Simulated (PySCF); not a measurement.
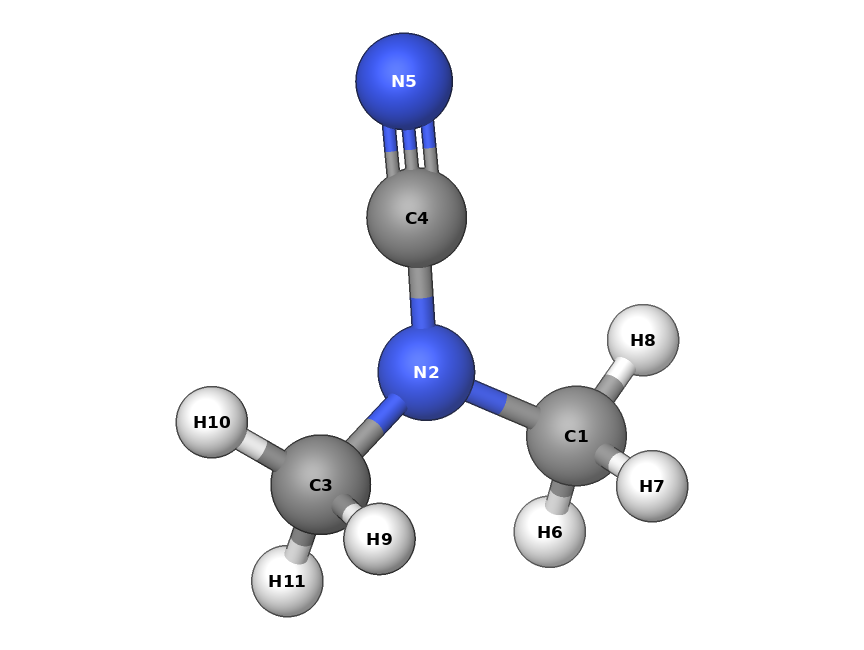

Computed geometry: GFN2-xTB optimisation. No frequency run is at hand to confirm it as a minimum. Level of theory: delta-SCF UKS SCAN, pcX-2 on the ionised atom, pcseg-1 elsewhere, spin-free X2C (PySCF 2.14.0).

Give the core-electron binding energies (to vacuum) of C1 1s, N2 1s, C4 1s, N5 1s.

| atom | level | binding energy (eV) |
| --- | --- | --- |
| C1 | 1s | 292.5 |
| N2 | 1s | 406.8 |
| C4 | 1s | 292.4 |
| N5 | 1s | 404.2 |

Time and hardware: the PySCF run behind this (11 atoms in its input) needed 20 s (wall time) on one thread (processor not recorded).
